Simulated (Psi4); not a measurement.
# A workflow on SnSiH6 (SMILES [SiH3][SnH3])

We compute a structure relaxation (singlet SnSiH6, CAM-B3LYP/def2-SVPD), then a single-point energy (doublet [SnSiH6]+, UCAM-B3LYP/def2-SVPD), then a structure relaxation (doublet [SnSiH6]+, UCAM-B3LYP/def2-SVPD), then a single-point energy (doublet [SnSiH6]−, UCAM-B3LYP/def2-SVPD), then a structure relaxation (doublet [SnSiH6]−, UCAM-B3LYP/def2-SVPD) of H6SiSn. 

The calculation is run with Psi4 1.11.

## 1. The molecule

SnSiH6 has 8 atoms, charge 0, and is taken as a singlet. SMILES: `[SiH3][SnH3]`. The coordinates come from a PBE0-D4/def2-TZVP relaxation. The run starts from this shape.

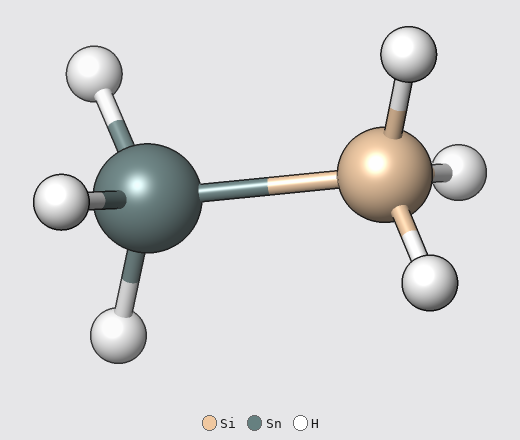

The structure, seen from a chosen angle (silicon light orange, tin teal, hydrogen white).

## 2. A structure relaxation at CAM-B3LYP/def2-SVPD (density fitting, core potential) (run 1)

Contents of h6sisn.py:

```python
import psi4

psi4.set_memory(1600000000)
psi4.set_num_threads(1)
psi4.core.set_output_file('run.log', False)

mol = psi4.geometry("""
Si    -0.621900     0.121300    -1.152100
Sn     0.611700    -0.129400     1.077500
H     -2.070400     0.355200    -0.912500
H     -0.465000    -1.112000    -1.967300
H     -0.071600     1.272400    -1.915300
H      0.450400     1.285900     2.019300
H      2.276200    -0.410700     0.820500
H     -0.017200    -1.439600     1.974000
symmetry c1
""")

options = {'basis': 'def2-SVPD'}
psi4.set_options(options)

E = psi4.optimize("CAM-B3LYP")
print(f'CAM-B3LYP energy: {E:.10f} Eh')
mol.save_xyz_file('final.xyz', False)
```

Run with:

```sh
$ python h6sisn.py
```

run.log:

```text
[...]
    !!!  WARNING: ECP capability is in beta. Please check occupations closely.  !!!
[...]
  Running in c1 symmetry.
[...]
  Nuclear repulsion =  118.040184962240801
[...]
  Multiplicity = 1
[...]
  Nalpha       = 21
  Nbeta        = 21
[...]
    Number of basis functions: 104
[...]
   @DF-RKS iter   1:  -507.09972515871993   -1.31667e+00   4.51535e-03 DIIS/ADIIS
[...]
   @DF-RKS iter   6:  -507.25215247840970   -1.42109e-12   3.36224e-09 DIIS
[...]
    Orbital Energies [Eh]
    ---------------------
    Doubly Occupied:
       1A    -66.197167     2A     -5.365938     3A     -5.173871
       4A     -3.728299     5A     -3.727680     6A     -3.727680
       7A     -3.515980     8A     -3.515716     9A     -3.515716
      10A     -1.096685    11A     -1.096684    12A     -1.094745
      13A     -1.091623    14A     -1.091623    15A     -0.636059
      16A     -0.570388    17A     -0.422302    18A     -0.422297
      19A     -0.381342    20A     -0.381337    21A     -0.339243
[...]
  @DF-RKS Final Energy:  -507.25215247840970
   => Energetics <=
    Nuclear Repulsion Energy =            117.7426424502209841
    One-Electron Energy =               -1015.2902403748016695
    Two-Electron Energy =                 420.5936899645884068
    DFT Exchange-Correlation Energy =     -30.2982445184173699
    Empirical Dispersion Energy =           0.0000000000000000
    VV10 Nonlocal Energy =                  0.0000000000000000
    Total Energy =                       -507.2521524784096982
[...]
 Multipole Moments:
 ------------------------------------------------------------------------------------
     Multipole            Electronic (a.u.)      Nuclear  (a.u.)        Total (a.u.)
 ------------------------------------------------------------------------------------
 L = 1.  Multiply by 2.5417464519 to convert [e a0] to [Debye]
 Dipole X            :         19.7385066          -19.7989620           -0.0604553
 Dipole Y            :         -4.0113030            4.0233150            0.0120121
 Dipole Z            :         35.6731914          -35.7827422           -0.1095508
 Magnitude           :                                                    0.1257001
[...]
  -Total Gradient:
     Atom            X                  Y                   Z
    ------   -----------------  -----------------  -----------------
       1       -0.000013431943    -0.000001280232    -0.000025396859
       2        0.000020138337     0.000000440335     0.000027918488
       3       -0.000001538804    -0.000002126103     0.000011050150
       4        0.000002172985    -0.000001608912    -0.000001698366
       5        0.000005656478     0.000006316559     0.000008415591
       6        0.000007426355    -0.000031067568    -0.000019216461
       7       -0.000035224163     0.000006063931     0.000024302085
       8        0.000020489696     0.000024335386    -0.000002737943
[...]
    Final optimized geometry and variables:
    Molecular point group: c1
    Full point group: C1
    Geometry (in Angstrom), charge = 0, multiplicity = 1:
    SI          -0.989438385786     0.200972294726    -1.788298451975
    SN           0.248440040388    -0.050472345361     0.449018379436
    H           -2.438980977422     0.436819467677    -1.550052733132
    H           -0.834490525289    -1.033628363930    -2.603947266511
    H           -0.438324540968     1.351312637784    -2.554171286583
    H            0.086150307834     1.364895132355     1.393051173965
    H            1.914641860612    -0.330611683594     0.191993653525
    H           -0.379699092495    -1.362961088060     1.345488741808
[...]
```

On the terminal:

```text
Some dependencies such as QCElemental have not yet finished migration to pydantic v2. If issues are encountered please downgrade pydantic or upgrade QCElemental as appropriate
	Previous geometry is closer to target in internal coordinates, so using that one.

	Best geometry has RMS(Delta(q)) = 2.30e-07

	Energy has increased in a minimization.
	Energy ratio indicates iffy step.
	Intrafrag trust radius decreased to   0.25.
	Previous geometry is closer to target in internal coordinates, so using that one.

	Best geometry has RMS(Delta(q)) = 7.36e-09

Optimizer: Optimization complete!
CAM-B3LYP energy: -507.2521524784 Eh
```

Wall time 42 s (1 thread of Intel Xeon Platinum 8259CL at 2.50GHz (Skylake/Cascade Lake), shared host); peak memory 0.84 GiB.

Steps, from the record of the run:

| step | energy from the first frame kept (eV) | largest force (eV/Å) |
| --- | --- | --- |
| 0 | 0.0000 | 0.0511 |
| 1 | -0.0005 | 0.0101 |
| 2 | -0.0004 | 0.0022 |

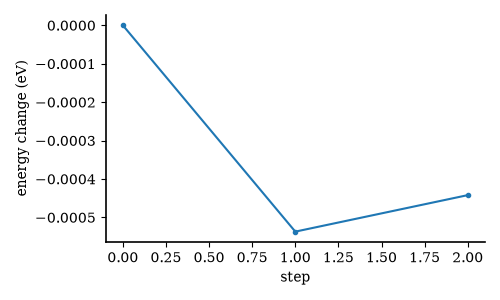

Energy along the run.

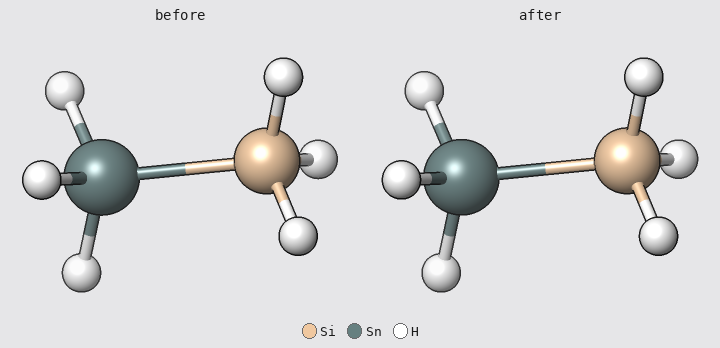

Before and after, at one scale.

After the run. Bond lengths: Si1–Sn2 2.569 Å, Si1–H3 1.488 Å, Si1–H4 1.488 Å, Si1–H5 1.488 Å, Sn2–H6 1.709 Å, Sn2–H7 1.709 Å, Sn2–H8 1.709 Å. Some angles: Si1–Sn2–H6 110.7°, Si1–Sn2–H7 110.8°, Si1–Sn2–H8 110.8°, Sn2–Si1–H3 110.2°, Sn2–Si1–H4 110.2°, Sn2–Si1–H5 110.2°, H6–Sn2–H7 108.1°, H6–Sn2–H8 108.1°, H7–Sn2–H8 108.1°, H3–Si1–H4 108.7°.

## 3. The doublet cation: the energy at UCAM-B3LYP/def2-SVPD (density fitting, core potential) (run 2)

Contents of h6sisn.dat:

```
memory 1600 MB

molecule system {
  1 2
  Si
  Sn 1 R2
  H 1 R3 2 A3
  H 1 R4 3 A4 2 D4
  H 1 R5 4 A5 3 D5
  H 2 R6 1 A6 4 D6
  H 2 R7 6 A7 1 D7
  H 2 R8 7 A8 6 D8

  R2 = 2.569271
  R3 = 1.487804
  A3 = 110.2112
  R4 = 1.487793
  A4 = 108.71136
  D4 = 120.92914
  R5 = 1.487807
  A5 = 108.71209
  D5 = -118.1826
  R6 = 1.709035
  A6 = 110.74496
  D6 = 179.67821
  R7 = 1.709026
  A7 = 108.14393
  D7 = 121.55929
  R8 = 1.709048
  A8 = 108.13953
  D8 = -116.88117
  symmetry c1
}

set basis def2-SVPD
set reference uks

e_tot, wfn = energy('cam-b3lyp', return_wfn=True)
print_variables()
```

Run with:

```sh
$ psi4 h6sisn.dat h6sisn.out -n 1
```

h6sisn.out:

```text
[...]
    !!!  WARNING: ECP capability is in beta. Please check occupations closely.  !!!
[...]
  Running in c1 symmetry.
[...]
  Nuclear repulsion =  117.742645776386340
[...]
  Multiplicity = 2
[...]
  Nalpha       = 21
  Nbeta        = 20
[...]
    Number of basis functions: 104
[...]
   @DF-UKS iter   1:  -506.79677878807769   -9.52344e-01   3.47150e-03 ADIIS/DIIS
[...]
   @DF-UKS iter   8:  -506.88068823184085   -2.55763e-07   9.30657e-07 DIIS
[...]
   @S^2 Observed:                7.533474126E-01
[...]
    Orbital Energies [Eh]
    ---------------------
    Alpha Occupied:
       1A    -66.440715     2A     -5.609893     3A     -5.411634
       4A     -3.978085     5A     -3.968896     6A     -3.968895
       7A     -3.761757     8A     -3.749242     9A     -3.749237
      10A     -1.340401    11A     -1.335216    12A     -1.335203
      13A     -1.324466    14A     -1.324460    15A     -0.877104
      16A     -0.791225    17A     -0.637545    18A     -0.637503
      19A     -0.593736    20A     -0.590915    21A     -0.590828
    Alpha Virtual:
      22A     -0.173683    23A     -0.163488    24A     -0.163461
      25A     -0.140309    26A     -0.109687    27A     -0.109679
[...]
  @DF-UKS Final Energy:  -506.88068823184085
   => Energetics <=
    Nuclear Repulsion Energy =            117.7426457763863397
    One-Electron Energy =               -1005.5179119174140396
    Two-Electron Energy =                 411.0237981553234476
    DFT Exchange-Correlation Energy =     -30.1292202461366045
    Empirical Dispersion Energy =           0.0000000000000000
    VV10 Nonlocal Energy =                  0.0000000000000000
    Total Energy =                       -506.8806882318408498
[...]
 Multipole Moments:
 ------------------------------------------------------------------------------------
     Multipole            Electronic (a.u.)      Nuclear  (a.u.)        Total (a.u.)
 ------------------------------------------------------------------------------------
 L = 1.  Multiply by 2.5417464519 to convert [e a0] to [Debye]
 Dipole X            :         -0.0016957            0.0016510           -0.0000448
 Dipole Y            :         -0.0012754            0.0009597           -0.0003158
 Dipole Z            :         39.8044107          -41.0924588           -1.2880480
 Magnitude           :                                                    1.2880481
[...]
```

It took 15 s on 1 thread of Intel Xeon Platinum 8259CL at 2.50GHz (Skylake/Cascade Lake), shared host; peak memory 0.79 GiB.

## 4. The doublet cation: a geometry optimisation at UCAM-B3LYP/def2-SVPD (density fitting, core potential) (run 3)

Contents of h6sisn.xyz:

```xyz
8
H6SiSn
Si    -0.625312     0.121902    -1.158248
Sn     0.612566    -0.129542     1.079069
H     -2.074855     0.357750    -0.920002
H     -0.470364    -1.112698    -1.973896
H     -0.074198     1.272243    -1.924120
H      0.450277     1.285825     2.023102
H      2.278768    -0.409682     0.822044
H     -0.015573    -1.442031     1.975540
```

Contents of run.py:

```python
import psi4

psi4.set_memory('1600 MB')
psi4.set_num_threads(1)
psi4.core.set_output_file('h6sisn.out', False)

with open('h6sisn.xyz') as f:
    atoms = ''.join(f.readlines()[2:])
geom = psi4.geometry('1 2\n' + atoms + 'symmetry c1')

psi4.set_options({
    'basis': 'def2-SVPD',
    'reference': 'uks',
    'geom_maxiter': 50,
})

e = psi4.optimize('CAM-B3LYP')
print(f'total energy {e:.8f} hartree = {e * 27.211386:.5f} eV')
print(geom.to_string(dtype='xyz', units='Angstrom'))
```

Run with:

```sh
$ python run.py
```

h6sisn.out (excerpt; [...] marks lines left out):

```text
[...]
  Running in c1 symmetry.
[...]
  Nuclear repulsion =  117.742645651584908
[...]
  Multiplicity = 2
[...]
  Nalpha       = 21
  Nbeta        = 20
[...]
    Number of basis functions: 104
[...]
   @DF-UKS iter   1:  -506.79665211915204   -9.50683e-01   3.47367e-03 ADIIS/DIIS
[...]
   @DF-UKS iter   6:  -506.91576198377987   -6.42331e-12   5.01658e-09 DIIS
[...]
   @S^2 Observed:                7.521061541E-01
[...]
  @DF-UKS Final Energy:  -506.91576198377987
   => Energetics <=
    Nuclear Repulsion Energy =            109.1452023227965356
    One-Electron Energy =                -988.9118242618750401
    Two-Electron Energy =                 402.9689532194846606
    DFT Exchange-Correlation Energy =     -30.1180932641860117
    Empirical Dispersion Energy =           0.0000000000000000
    VV10 Nonlocal Energy =                  0.0000000000000000
    Total Energy =                       -506.9157619837798734
[...]
 Multipole Moments:
 ------------------------------------------------------------------------------------
     Multipole            Electronic (a.u.)      Nuclear  (a.u.)        Total (a.u.)
 ------------------------------------------------------------------------------------
 L = 1.  Multiply by 2.5417464519 to convert [e a0] to [Debye]
 Dipole X            :         22.4561605          -23.1114263           -0.6552657
 Dipole Y            :         -4.5621616            4.6952410            0.1330794
 Dipole Z            :         40.5862748          -41.7706736           -1.1843988
 Magnitude           :                                                    1.3601043
[...]
  -Total Gradient:
     Atom            X                  Y                   Z
    ------   -----------------  -----------------  -----------------
       1        0.000063402370    -0.000010574388     0.000112798576
       2       -0.000027050486     0.000009834072    -0.000056119389
       3       -0.000007627540     0.000000629388    -0.000011441910
       4       -0.000005383568     0.000000833397    -0.000013001370
       5       -0.000006335865     0.000001162762    -0.000010675940
       6        0.000001041425    -0.000009126283    -0.000005548079
       7       -0.000012837369    -0.000001714560     0.000003189668
       8        0.000001552229     0.000001521230    -0.000004901986
[...]
    Final optimized geometry and variables:
    Molecular point group: c1
    Full point group: C1
[...]
```

On the terminal:

```text
Some dependencies such as QCElemental have not yet finished migration to pydantic v2. If issues are encountered please downgrade pydantic or upgrade QCElemental as appropriate
	Change in internal coordinate of 5.11e-01 exceeds limit of 5.00e-01.
	Skipping Hessian update for step 1.
	Change in internal coordinate of 6.17e-01 exceeds limit of 5.00e-01.
	Skipping Hessian update for step 1.
	Change in internal coordinate of 7.20e-01 exceeds limit of 5.00e-01.
	Skipping Hessian update for step 1.
	Previous geometry is closer to target in internal coordinates, so using that one.

	Best geometry has RMS(Delta(q)) = 1.80e-07

Optimizer: Optimization complete!
total energy -506.91576198 hartree = -13793.88047 eV
8
1 2 H6SiSn
Si                   -1.141553948825     0.231894262538    -2.063232527131
Sn                    0.288100724472    -0.058526743932     0.520706524435
H                    -2.505176187455     0.448505895285    -1.540463000072
H                    -0.828733920511    -1.090065038879    -2.641368719349
H                    -0.413372407575     1.402836523997    -2.590782413057
H                    -0.090795964888     1.469987062953     1.137268161736
H                     1.830759478637    -0.309807122196    -0.125122924508
H                    -0.579181740286    -1.395774104487     1.086092196165
```

It took 2.2 min on 1 thread of Intel Xeon Platinum 8259CL at 2.50GHz (Skylake/Cascade Lake), shared host; peak memory 0.86 GiB.

Steps, from the record of the run:

| step | energy from the first frame kept (eV) | largest force (eV/Å) |
| --- | --- | --- |
| 0 | 0.0000 | 3.7028 |
| 1 | -0.6811 | 1.8666 |
| 2 | -0.9284 | 0.3449 |
| 3 | -0.9470 | 0.1804 |
| 4 | -0.9539 | 0.0680 |
| 5 | -0.9544 | 0.0167 |
| 6 | -0.9544 | 0.0067 |

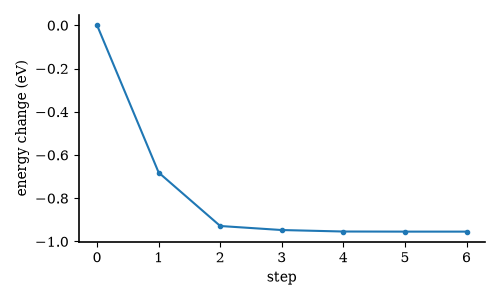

Energy along the run.

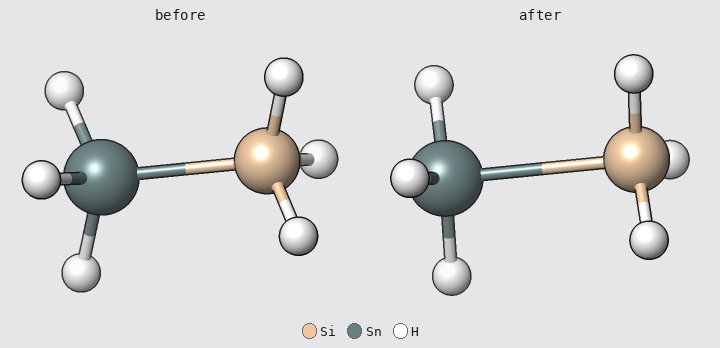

Before and after, at one scale.

After the run. Bond lengths: Si1–Sn2 2.967 Å, Si1–H3 1.476 Å, Si1–H4 1.476 Å, Si1–H5 1.476 Å, Sn2–H6 1.691 Å, Sn2–H7 1.691 Å, Sn2–H8 1.691 Å. Some angles: Si1–Sn2–H6 97.0°, Si1–Sn2–H7 97.0°, Si1–Sn2–H8 97.0°, Sn2–Si1–H3 98.7°, Sn2–Si1–H4 98.7°, Sn2–Si1–H5 98.7°, H6–Sn2–H7 118.5°, H6–Sn2–H8 118.5°, H7–Sn2–H8 118.6°, H3–Si1–H4 117.8°.

## 5. The doublet anion: a single-point energy at UCAM-B3LYP/def2-SVPD (density fitting, core potential) (run 4)

Contents of input.dat:

```
memory 1.6 GB

molecule mol {
  -1 2
  Si    -0.625312     0.121902    -1.158248
  Sn     0.612566    -0.129542     1.079069
  H     -2.074855     0.357750    -0.920002
  H     -0.470364    -1.112698    -1.973896
  H     -0.074198     1.272243    -1.924120
  H      0.450277     1.285825     2.023102
  H      2.278768    -0.409682     0.822044
  H     -0.015573    -1.442031     1.975540
  symmetry c1
}

set {
  basis     def2-SVPD
  reference uks
}

e_tot, wfn = energy('cam-b3lyp', return_wfn=True)
```

Run with:

```sh
$ psi4 -n 1 input.dat output.dat
```

output.dat:

```text
[...]
    !!!  WARNING: ECP capability is in beta. Please check occupations closely.  !!!
[...]
  Running in c1 symmetry.
[...]
  Nuclear repulsion =  117.742645651584908
[...]
  Multiplicity = 2
[...]
  Nalpha       = 22
  Nbeta        = 21
[...]
    Number of basis functions: 104
[...]
   @DF-UKS iter   1:  -506.89444922858729   -1.04848e+00   5.78898e-03 DIIS/ADIIS
[...]
   @DF-UKS iter  12:  -507.21349536590543   -1.83777e-07   4.83737e-07 DIIS
[...]
   @S^2 Observed:                7.518482700E-01
[...]
    Orbital Energies [Eh]
    ---------------------
    Alpha Occupied:
       1A    -66.040411     2A     -5.209858     3A     -5.001083
       4A     -3.571801     5A     -3.571788     6A     -3.571788
       7A     -3.343441     8A     -3.342561     9A     -3.342560
      10A     -0.924657    11A     -0.924656    12A     -0.923098
      13A     -0.919583    14A     -0.919582    15A     -0.484366
      16A     -0.414729    17A     -0.276630    18A     -0.276624
      19A     -0.222883    20A     -0.222877    21A     -0.185704
      22A      0.058744
    Alpha Virtual:
      23A      0.154249    24A      0.187619    25A      0.187623
[...]
  @DF-UKS Final Energy:  -507.21349536590543
   => Energetics <=
    Nuclear Repulsion Energy =            117.7426456515849083
    One-Electron Energy =               -1022.0666550204653049
    Two-Electron Energy =                 427.4876982343823784
    DFT Exchange-Correlation Energy =     -30.3771842314073908
    Empirical Dispersion Energy =           0.0000000000000000
    VV10 Nonlocal Energy =                  0.0000000000000000
    Total Energy =                       -507.2134953659054304
[...]
 Multipole Moments:
 ------------------------------------------------------------------------------------
     Multipole            Electronic (a.u.)      Nuclear  (a.u.)        Total (a.u.)
 ------------------------------------------------------------------------------------
 L = 1.  Multiply by 2.5417464519 to convert [e a0] to [Debye]
 Dipole X            :         19.4202630          -19.7989538           -0.3786908
 Dipole Y            :         -3.9466555            4.0233057            0.0766503
 Dipole Z            :         35.0980530          -35.7827415           -0.6846885
 Magnitude           :                                                    0.7861809
[...]
```

Run time: 20 s. Hardware: 1 thread of Intel Xeon Platinum 8259CL at 2.50GHz (Skylake/Cascade Lake), shared host; peak memory 0.79 GiB.

(Part 1 of 2 ends here.)
